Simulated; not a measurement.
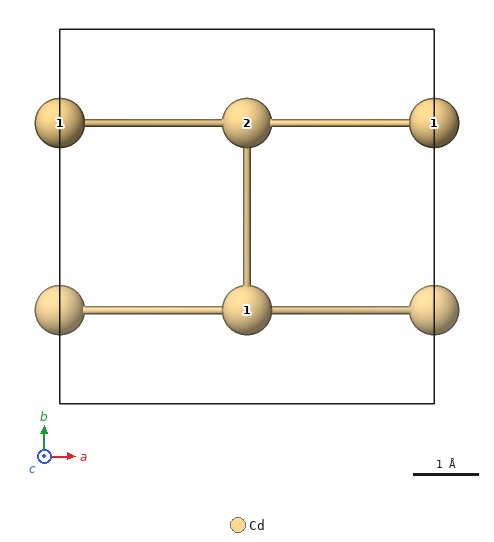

Fig. 1: The input geometry (ball-and-stick view of the cell 2 times as large as that of the calculation, set on its symmetry axes, along the c axis; atoms are numbered from 1 in the order of the input). An atom can appear more than once, as a periodic image. Near neighbours in the periodic cell (some may lie outside the picture): Cd has 6 Cd at 2.95 to 2.98 Å.

**Cd: geometry relaxation**

System: Cd (I4₁/amd, 2 atoms in the cell).
Method: DFT, PBE, PAW with the program's default frozen-core files, scalar-relativistic, no spin polarisation.

Its volume is 0.95 times that of the source entry. It belongs to a series of runs on one base structure; here: shape and atoms relaxed at 0.95 of the volume. Figures and captions count atoms from 1; the log counts them from 0 in places.

## Input
```yaml
crystal:
  lattice:
    - [-2.8872443431, 2.8872443431, 1.473415819]
    - [2.8872443431, -2.8872443431, 1.473415819]
    - [2.8872443431, 2.8872443431, -1.473415819]
  atoms:
    - { symbol: Cd, position: [-0.375, -0.125, -0.25] }
    - { symbol: Cd, position: [0.375, 0.125, 0.25] }
kpoints:
  mp_grid: { grid: [14, 14, 14] }
scf:
  occupations: { method: fermi_dirac, width: 0.1 }
hamiltonian:
  xc: pbe
  pseudopotentials: { kind: paw }
output:
  forces: true
  stress: true
relax:
  f_tol: 0.005
  max_steps: 30
  cell: { stress_tol: 0.04, fix: [volume] }
```

Hardware: 1 thread of Intel Xeon (Sapphire Rapids), 64 GiB of memory available, shared host.

Launch command:
```bash
dft run input.yaml --threads 1 --pin off --max-ram 2048MiB --backend cpu --events-out ev --progress --plain --runs-dir out
```

## The program's output
```
Engine: dft, x86_64-unknown-linux-gnu
Pseudopotentials: kind: paw
Pseudopotential: Cd, paw, valence charge 20, recommended cutoff 420 eV (normal), Cd.paw
Functional definition: PBE
  parameter kappa = 0.804
  parameter beta = 0.06672455060314922
  exchange = pbe_x(kappa = kappa, mu = beta*pi^2/3)
  correlation = pbe_c(beta = beta)
Crystal: 2 atoms, lattice volume = 49.131 Å³
Basis set: ecut = 420 eV, 949 PW (Γ), exchange–correlation on 60×60×60 points (8 copies of the dense FFT grid, shifted against one another)
Bands: 24, of which v1, the nominal top of the filled ones, is band 20 counted from 1 (19 counted from 0)
Symmetry: 16 space group operations
Space group: I41/amd (ITA 141), of the structure as read, at distance tolerance 3.7e-5 Å
k-points: 244 of 2744
Non-local potential: Cd, projectors of the file, l = 0: 3, l = 1: 2, l = 2: 2, l = 3: 1
PAW form: soft (Blöchl's): semilocal exchange-correlation on the pseudo side does not see the compensation charge
PAW one-centre angular grid: Cd, 590 points (default); XC on 64 Gauss nodes
Initial density: superposition of atomic densities (neutral atoms: chi_scale 0, normalization atom), corrected by the library's trained network
Initial wavefunctions: pseudopotential atomic-orbital guess
Functional: x = pbe(κ = 0.804, μ = 0.2195149727645171), c = pbe(β = 0.06672455060314922)
SCF iter   1: F=—  HF=-16508.707512 eV  |F-HF|=—  |Δ(HF+E_count)|=         —  Δρ=8.86e-4  dr2=4.62e-4  ethr=1.77e-3  ⟨swp⟩=5.7  Hψ=22677  notcnv=0
preconditioner: auto → Kerker (q_TF=auto, 2.636 Å⁻¹)  [metal: Δε(μ)=0.008 eV  Ē_g=12.536 eV  σ=0.100 eV  W_gap=0.02  n_scr=16 (ndim 8)  ℏωp=26.0 eV  f_vac=0.000  D(μ)=0.86/eV (n_scr^D=4)]
SCF iter   2: F=—  HF=-16508.708076 eV  |F-HF|=—  |Δ(HF+E_count)|=   5.64e-4  Δρ=5.94e-4  dr2=2.16e-4  ethr=1.15e-6  ⟨swp⟩=2.1  Hψ=10671  notcnv=0
SCF iter   3: F=—  HF=-16508.708069 eV  |F-HF|=—  |Δ(HF+E_count)|=   6.65e-6  Δρ=1.19e-4  dr2=8.26e-6  ethr=5.40e-7  ⟨swp⟩=2.4  Hψ=8586  notcnv=0
SCF iter   4: F=—  HF=-16508.708051 eV  |F-HF|=—  |Δ(HF+E_count)|=   1.80e-5  Δρ=3.70e-5  dr2=5.03e-7  ethr=2.06e-8  ⟨swp⟩=2.5  Hψ=8792  notcnv=0
iter 5 did not close the SCF: its close was put off for the readings that it lacked (scf_convergence_deferred on its scf_iter line)
SCF iter   5: F=-16508.708051 eV  HF=-16508.708051 eV  |F-HF|=4.89e-9  |Δ(HF+E_count)|=   3.50e-7  Δρ=1.03e-5  dr2=3.06e-8  ethr=1.26e-9  ⟨swp⟩=2.0  Hψ=8805  notcnv=0
SCF iter   6: F=-16508.708051 eV  HF=-16508.708051 eV  |F-HF|=3.64e-11  |Δ(HF+E_count)|=   1.50e-8  Δρ=2.12e-6  dr2=1.58e-9  ethr=7.65e-11  ⟨swp⟩=2.0  Hψ=19080  notcnv=0
SCF 1 converged in 6 iterations: F = -16508.708051 eV  dr2 = 1.58e-9
  greatest PAW one-centre occupation: 1.000 electrons in one spin orbital (limit 2), on the Cd atom at site 1 (counted from 0), in its partial waves of l = 0
relax step   1: F+E_penalty+E_count = -16508.70805143 eV  Δ(F+E_penalty+E_count) = +0.000e0 eV  max|allowed force component| = 1.735e-18 eV/Å  Δτ_max = 0.0000 Å  P = +1.876 GPa  Ω = 49.131 Å³  fix = [volume]  reactions: volume +1.876 GPa  (6 SCF iters, dr2 threshold 1.00e-7 eV, accepted)
Initial density: handed on by an earlier stage of this run
Initial wavefunctions: those handed on with the density
iter 1 solved again at ethr=1.60e-9 eV; its pass at ethr=3.10e-3 eV (dr2=6.39e-7 eV) is discarded
SCF iter   1: F=—  HF=-16508.708085 eV  |F-HF|=—  |Δ(HF+E_count)|=         —  Δρ=1.78e-5  dr2=1.88e-7  ethr=1.60e-9  ⟨swp⟩=2.0  Hψ=28168  notcnv=0
preconditioner: auto → Kerker (q_TF=auto, 2.636 Å⁻¹)  [metal: Δε(μ)=0.010 eV  Ē_g=12.526 eV  σ=0.100 eV  W_gap=0.02  n_scr=16 (ndim 8)  ℏωp=26.0 eV  f_vac=0.000  D(μ)=0.86/eV (n_scr^D=4)]
SCF iter   2: F=—  HF=-16508.708059 eV  |F-HF|=—  |Δ(HF+E_count)|=   2.55e-5  Δρ=1.26e-5  dr2=1.00e-7  ethr=4.71e-10  ⟨swp⟩=1.0  Hψ=5858  notcnv=0
SCF iter   3: F=-16508.708059 eV  HF=-16508.708059 eV  |F-HF|=6.08e-10  |Δ(HF+E_count)|=   1.95e-9  Δρ=2.13e-6  dr2=2.73e-9  ethr=1.45e-11  ⟨swp⟩=2.8  Hψ=20918  notcnv=0
SCF 2 converged in 3 iterations: F = -16508.708059 eV  dr2 = 2.73e-9
relax step   2: F+E_penalty+E_count = -16508.70805947 eV  Δ(F+E_penalty+E_count) = -8.037e-6 eV  max|allowed force component| = 1.735e-18 eV/Å  Δτ_max = 0.0000 Å  P = +1.875 GPa  Ω = 49.131 Å³  energy of the carried Pulay correction = -1.008e-7 eV  fix = [volume]  reactions: volume +1.875 GPa  (3 SCF iters, dr2 threshold 5.80e-9 eV, accepted)
Initial wavefunctions: pseudopotential atomic-orbital guess (no wavefunctions were taken with the density)
iter 1 solved again at ethr=2.37e-9 eV; its pass at ethr=3.10e-3 eV (dr2=9.47e-7 eV) is discarded
SCF iter   1: F=—  HF=-16508.708083 eV  |F-HF|=—  |Δ(HF+E_count)|=         —  Δρ=2.38e-6  dr2=2.71e-9  ethr=2.37e-9  ⟨swp⟩=3.8  Hψ=38809  notcnv=0
SCF iter   2: F=—  HF=-16508.708058 eV  |F-HF|=—  |Δ(HF+E_count)|=   2.55e-5  Δρ=1.51e-6  dr2=1.43e-9  ethr=6.78e-12  ⟨swp⟩=2.0  Hψ=10777  notcnv=0
SCF iter   3: F=—  HF=-16508.708058 eV  |F-HF|=—  |Δ(HF+E_count)|=  5.82e-11  Δρ=5.41e-7  dr2=1.78e-10  ethr=3.58e-12  ⟨swp⟩=2.0  Hψ=6341  notcnv=0
SCF iter   4: F=-16508.708058 eV  HF=-16508.708058 eV  |F-HF|=1.09e-11  |Δ(HF+E_count)|=  7.28e-12  Δρ=1.99e-7  dr2=1.05e-11  ethr=1.00e-12  ⟨swp⟩=4.1  Hψ=25337  notcnv=0
SCF 3 converged in 4 iterations: F = -16508.708058 eV  dr2 = 1.05e-11
relax step   3: F+E_penalty+E_count = -16508.70805787 eV  Δ(F+E_penalty+E_count) = +1.599e-6 eV  max|allowed force component| = 2.602e-18 eV/Å  Δτ_max = 0.0000 Å  P = +1.875 GPa  Ω = 49.131 Å³  fix = [volume]  reactions: volume +1.875 GPa  stress off target by 2.93e-2 GPa on what of the cell is left free  SCF on the basis re-selected at this cell (its energy is not comparable with the rows above)  (4 SCF iters)
```

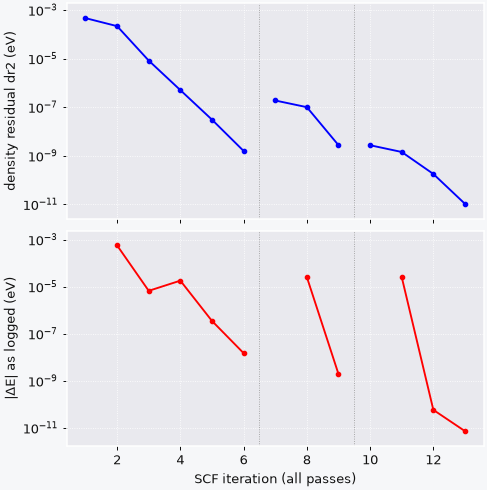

Fig. 2: Convergence of the self-consistent field: density residual dr2 and size of the energy change against the SCF iteration. The dotted lines part the SCF passes of the relaxation: geometry steps, rejected trials and re-solves on a re-selected basis. The passes take 6, 3 and 4 iterations.

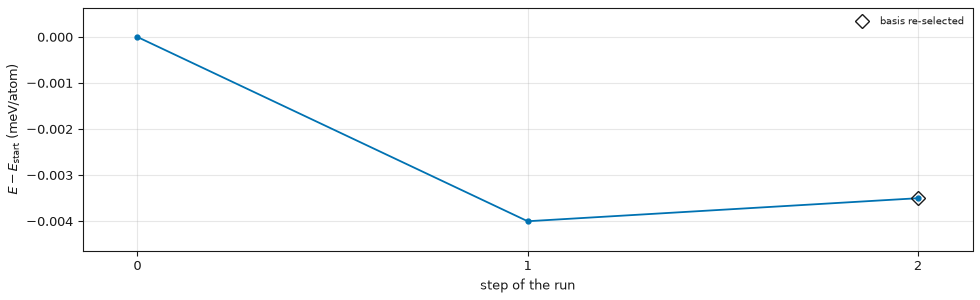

Fig. 3: Progress of the relaxation, step by step (the first geometry is step 0 here and step 1 in the log). No atom moves by more than 0.005 Å relative to the cell. The space group stays I4_1/amd (No. 141). Over 1 geometry step the energy falls by next to nothing (0.0 meV per atom). All forces vanish by symmetry, so only the cell relaxes. Pressure: 1.88 GPa at the start and 1.88 GPa at the end. A last SCF at the same geometry on a re-selected plane-wave basis shifts the energy by +0.0 meV per atom. (Atoms are counted from 1 in the order of the input.)

```
basis re-selected at this cell: Δ(F+E_penalty+E_count) = +1.599e-6 eV, ΔP = +0.000 GPa vs the last step (what re-selecting the basis moved, of the pressure what is left beyond the Pulay correction that the steps carried, after the strain that the cell walked since its last selection, with what the two solves' SCF thresholds leave and, on support functions, any second-order correction that the steps lacked; it is no measure of the basis error at this ecutwfc). This SCF's stress stands 2.93e-2 GPa from its target on what of the cell is left free (relax.cell.stress_tol is 4.00e-2 GPa) and its largest allowed force component is 2.60e-18 eV/Å (relax.f_tol is 5.00e-3 eV/Å): within both
SCF converged after 4 iterations
Free energy (F): -16508.708058 eV
Harris-Foulkes:  -16508.708058 eV  (|F-HF|=1.09e-11)
Internal energy: -16508.680694 eV  (E = F + TS)
E sigma→0 (E₀):  -16508.694376 eV
Entropy (-TS):   -0.027364 eV (-13.682 meV/atom)
Fermi energy:    12.295949 eV
--- Per-component energies (eV) ---
  E_band       = -873.047359
  E_kinetic    = 1010.086394
  E_local      = -6385.784629  (includes V_loc(G=0)·N_el)
  E_nonlocal   = 63.707111
  E_hartree    = 2979.972197
  E_xc         = -354.008390
  E_vxc        = -443.960732  (∫ρ·V_xc dr)
  E_paw        = -8164.203906  (= ΣΔE_a)
  E_vpaw       = -1077.039821  (= ΣTr[D̂ρ^β])
  E_aug_tail   = 0.000028  (compensation charges beyond the density's cutoff)
  E_ewald      = -5658.449498
  E_smearing   = -0.027364  (= −TS)
  E_closure    = 0.000000  (closes the sum)
  Σ components = -16508.708058   (vs F -16508.708058, Δ=0.00e0)
--- Forces (eV/Å), atoms counted from 1 ---
  atom   1  Cd    -0.00000000     0.00000000     0.00000000
  atom   2  Cd    -0.00000000    -0.00000000    -0.00000000
  max |Σ_I F_I| component: 5.20e-18 eV/Å
--- Stress (GPa, compression-positive) ---
        1.860660      -0.000000      -0.000000
       -0.000000       1.860660      -0.000000
       -0.000000       0.000000       1.904673
  P = ⅓ Tr σ = 1.8753 GPa (18.753 kbar)
--- Relaxed structure (2 steps of the walk, 2 accepted, 1 SCFs on fresh bases) ---
  F+E_penalty+E_count = -16508.70805787 eV   max|allowed force component| = 2.602e-18 eV/Å   (the final SCF, on the basis selected at the relaxed cell)
  cell:  # Å, volume = 49.1306 Å³
    - [-2.8865860988450156, 2.8865860988450156, 1.4740878779977022]
    - [2.8865860988450156, -2.8865860988450156, 1.4740878779977022]
    - [2.8865860988450156, 2.8865860988450156, -1.4740878779977022]
  atoms:
    - { symbol: Cd, position: [-0.375, -0.12500000000000003, -0.25] }
    - { symbol: Cd, position: [0.375, 0.12500000000000003, 0.25] }
```

## Trajectory as extended XYZ (Å, eV, eV/Å), 3 frames, from step=1 to step=3
```
2
Lattice="-2.8872 2.8872 1.4734 2.8872 -2.8872 1.4734 2.8872 2.8872 -1.4734" Properties=species:S:1:pos:R:3:forces:R:3 step=1 energy=-16508.70805 pressure_GPa=1.88
Cd    0.0000   -1.4436   -0.3684    0.0000   0.0000   0.0000
Cd    0.0000    1.4436    0.3684    0.0000   0.0000   0.0000
2
Lattice="-2.8866 2.8866 1.4741 2.8866 -2.8866 1.4741 2.8866 2.8866 -1.4741" Properties=species:S:1:pos:R:3:forces:R:3 step=2 energy=-16508.70806 pressure_GPa=1.88
Cd    0.0000   -1.4433   -0.3685    0.0000   0.0000   0.0000
Cd    0.0000    1.4433    0.3685    0.0000   0.0000   0.0000
2
Lattice="-2.8866 2.8866 1.4741 2.8866 -2.8866 1.4741 2.8866 2.8866 -1.4741" Properties=species:S:1:pos:R:3:forces:R:3 step=3 energy=-16508.70806 pressure_GPa=1.88
Cd    0.0000   -1.4433   -0.3685    0.0000   0.0000   0.0000
Cd    0.0000    1.4433    0.3685    0.0000   0.0000   0.0000
```

## Summary

| quantity | value |
| --- | --- |
| outcome | converged |
| space group (tolerance 0.01 Å) | I4₁/amd (141) |
| electrons treated | 40 |
| free energy | −16508.7081 eV |
| Fermi energy | 12.296 eV |
| pressure | 1.88 GPa |
| final volume | 49.13 Å³ |
| largest force (length of the vector) at the end | under 0.001 eV/Å |
| final cell | a = 4.340 Å, b = 4.340 Å, c = 4.340 Å, α = 96.62°, β = 96.62°, γ = 140.29° |
| wall time | 21 s |
| peak memory | 0.56 GiB |
